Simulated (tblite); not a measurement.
# Ga2H2S2F4 ((F2Ga-mu-SH)2) at IPEA1-xTB

Aim: the electrostatic solvation energy at fixed shape (ddCPCM, ε = 80.2) of Ga2H2S2F4 ((F2Ga-mu-SH)2) at IPEA1-xTB, from 2 runs. The job is set up through a Python script.

The results are computed with tblite 0.8.0.

1 further run of the same task is left out (set aside as unsound or not needed).

## (1) Starting point

Ga2H2S2F4: 10 atoms, total charge 0, spin state singlet. The shape comes from GFN2-xTB, which is rough for such elements, and wasn't checked as a minimum.

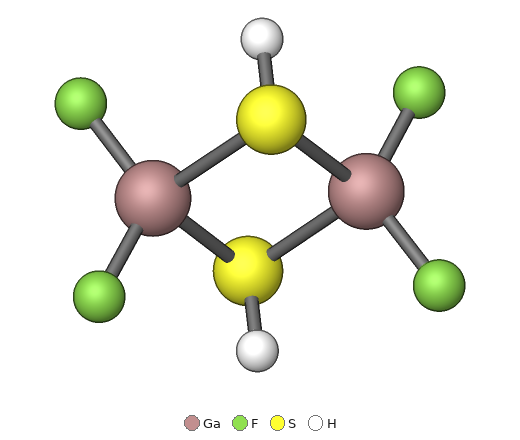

The structure, seen from a chosen angle (gallium pink, fluorine green, sulfur yellow, hydrogen white).

## (2) A calculation of the kind “dissociation” at IPEA1-xTB

File molecule.xyz:

```xyz
10

Ga    -1.206800    -0.532060    -0.718910
F     -2.057820    -1.940610    -0.093610
F     -1.778440     0.244650    -2.191490
S      1.073670    -1.265240    -0.860490
Ga     1.203700     0.532620     0.723920
F      2.064840     1.938900     0.106930
F      1.765440    -0.253890     2.195520
S     -1.073170     1.275180     0.852780
H      0.870740    -2.148390     0.129960
H     -0.862170     2.148850    -0.144610
```

File run.py:

```python
import json
import numpy as np
from tblite.interface import Calculator
from tblite.interface import symbols_to_numbers

symbols = list(map(str, np.loadtxt("molecule.xyz", skiprows=2, usecols=0, dtype=str, ndmin=1)))
numbers = np.array(symbols_to_numbers(symbols))
positions = np.loadtxt("molecule.xyz", skiprows=2, usecols=(1, 2, 3), ndmin=2) / 0.529177210903

def run(atoms, charge, uhf):
    calculator = Calculator("IPEA1-xTB", numbers[atoms], positions[atoms], charge=charge, uhf=uhf)
    calculator.set("verbosity", 0)
    calculator.add("spin-polarization", 1.0)
    return calculator.singlepoint()

result = run(list(range(len(numbers))), 0, 0)
a, b = [0, 1, 2, 3, 4, 6, 7, 8, 9], [5]  # atoms on either side of the bond
channels = [[0, 1, 0, 1], [1, 0, -1, 0], [-1, 0, 1, 0]]  # charge and unpaired electrons of a, then of b
print(f"whole molecule: E = {result.get('energy'):.8f} Eh")
print("fragment a:", " ".join(symbols[i] for i in a), "  fragment b:", " ".join(symbols[i] for i in b))
de = []
for qa, na, qb, nb in channels:
    ea, eb = run(a, qa, na).get("energy"), run(b, qb, nb).get("energy")
    de.append(float(ea + eb - result.get("energy")))
    print(f"a({qa:+d}, {na}) + b({qb:+d}, {nb}): E(a) = {ea:.6f}, E(b) = {eb:.6f} Eh, snapping energy {de[-1] * 27.211386:.3f} eV")
out = {k: np.asarray(result.get(k)).tolist() for k in ("energy", "gradient", "charges", "dipole", "orbital-energies", "orbital-occupations")}
out.update(symbols=symbols, positions=(positions * 0.529177210903).tolist(), snap=de)
json.dump(out, open("results.json", "w"))
```

On the command line:

```bash
$ python run.py
```

Output:

```text
whole molecule: E = -33.46018167 Eh
fragment a: Ga F F S Ga F S H H   fragment b: F
a(+0, 1) + b(+0, 1): E(a) = -27.960116, E(b) = -5.247241 Eh, snapping energy 6.880 eV
a(+1, 0) + b(-1, 0): E(a) = -27.487103, E(b) = -5.627744 Eh, snapping energy 9.397 eV
a(-1, 0) + b(+1, 0): E(a) = -28.261549, E(b) = -4.216279 Eh, snapping energy 26.731 eV
```

It took 1.5 s on 1 thread of Intel Xeon at 2.50GHz (Skylake/Cascade Lake), shared host.

## (3) A calculation of the kind “dissociation” at IPEA1-xTB (ddCPCM ε = 80.2)

File geom.xyz:

```xyz
10
(F2Ga-mu-SH)2
Ga    -1.206800    -0.532060    -0.718910
F     -2.057820    -1.940610    -0.093610
F     -1.778440     0.244650    -2.191490
S      1.073670    -1.265240    -0.860490
Ga     1.203700     0.532620     0.723920
F      2.064840     1.938900     0.106930
F      1.765440    -0.253890     2.195520
S     -1.073170     1.275180     0.852780
H      0.870740    -2.148390     0.129960
H     -0.862170     2.148850    -0.144610
```

File xtb_job.py:

```python
"""IPEA1-xTB bond snapping energies"""
import json
import numpy as np
from tblite.interface import Calculator
from tblite.interface import symbols_to_numbers

symbols = list(map(str, np.loadtxt("geom.xyz", skiprows=2, usecols=0, dtype=str, ndmin=1)))
numbers = np.array(symbols_to_numbers(symbols))
positions = np.loadtxt("geom.xyz", skiprows=2, usecols=(1, 2, 3), ndmin=2) / 0.529177210903

def run(atoms, charge, uhf):
    tb = Calculator("IPEA1-xTB", numbers[atoms], positions[atoms], charge=charge, uhf=uhf)
    tb.set("verbosity", 0)
    tb.add("spin-polarization", 1.0)
    tb.add("ddX-solvation", 80.2, "cpcm")
    return tb.singlepoint()

wfn = run(list(range(len(numbers))), 0, 0)
a, b = [0, 2, 3, 4, 5, 6, 7, 8, 9], [1]  # atoms on either side of the bond
channels = [[0, 1, 0, 1], [1, 0, -1, 0], [-1, 0, 1, 0]]  # charge and unpaired electrons of a, then of b
print(f"whole molecule: E = {wfn.get('energy'):.8f} Eh")
print("fragment a:", " ".join(symbols[i] for i in a), "  fragment b:", " ".join(symbols[i] for i in b))
de = []
for qa, na, qb, nb in channels:
    ea, eb = run(a, qa, na).get("energy"), run(b, qb, nb).get("energy")
    de.append(float(ea + eb - wfn.get("energy")))
    print(f"a({qa:+d}, {na}) + b({qb:+d}, {nb}): E(a) = {ea:.6f}, E(b) = {eb:.6f} Eh, snapping energy {de[-1] * 2625.4996:.3f} kJ/mol")
out = {k: np.asarray(wfn.get(k)).tolist() for k in ("energy", "gradient", "charges", "dipole", "orbital-energies", "orbital-occupations")}
out.update(symbols=symbols, positions=(positions * 0.529177210903).tolist(), snap=de)
json.dump(out, open("results.json", "w"))
```

On the command line:

```bash
$ python xtb_job.py
```

Output:

```text
whole molecule: E = -33.47727204 Eh
fragment a: Ga F S Ga F F S H H   fragment b: F
a(+0, 1) + b(+0, 1): E(a) = -27.976764, E(b) = -5.247241 Eh, snapping energy 664.953 kJ/mol
a(+1, 0) + b(-1, 0): E(a) = -27.601119, E(b) = -5.779657 Eh, snapping energy 253.351 kJ/mol
a(-1, 0) + b(+1, 0): E(a) = -28.345895, E(b) = -4.368192 Eh, snapping energy 2003.743 kJ/mol
```

It took 2 s on 1 thread of Intel Xeon at 2.50GHz (Skylake/Cascade Lake), shared host.

## (4) Results

At IPEA1-xTB:

```
                                        quantity         value
                         gas phase: total energy  -33.46018 Eh
                        gas phase: dipole moment        0.03 D
                          gas phase: HOMO energy     -13.47 eV
                          gas phase: LUMO energy      -7.76 eV
                        gas phase: HOMO–LUMO gap       5.71 eV
             gas phase: largest force on an atom    1.666 eV/Å
                  ddCPCM, ε = 80.2: total energy  -33.47727 Eh
                 ddCPCM, ε = 80.2: dipole moment        0.03 D
                   ddCPCM, ε = 80.2: HOMO energy     -12.93 eV
                   ddCPCM, ε = 80.2: LUMO energy      -7.32 eV
                 ddCPCM, ε = 80.2: HOMO–LUMO gap       5.61 eV
      ddCPCM, ε = 80.2: largest force on an atom    1.723 eV/Å
energy change from gas to solvent at fixed shape     -0.465 eV
```

What this shows: The solvent model (ddCPCM, ε = 80.2) lowers the energy by 0.47 eV (−44.9 kJ/mol) at the same shape. It holds the electrostatic part alone, without cavity or dispersion terms. The largest force (ddCPCM, ε = 80.2) is 1.72 eV/Å: the shape isn't a stationary point for this species at this level. The largest force (gas phase) is 1.67 eV/Å: the shape isn't a stationary point for this species at this level. Mulliken charges (gas phase) run from -0.29 on F6 to +0.42 on Ga1.
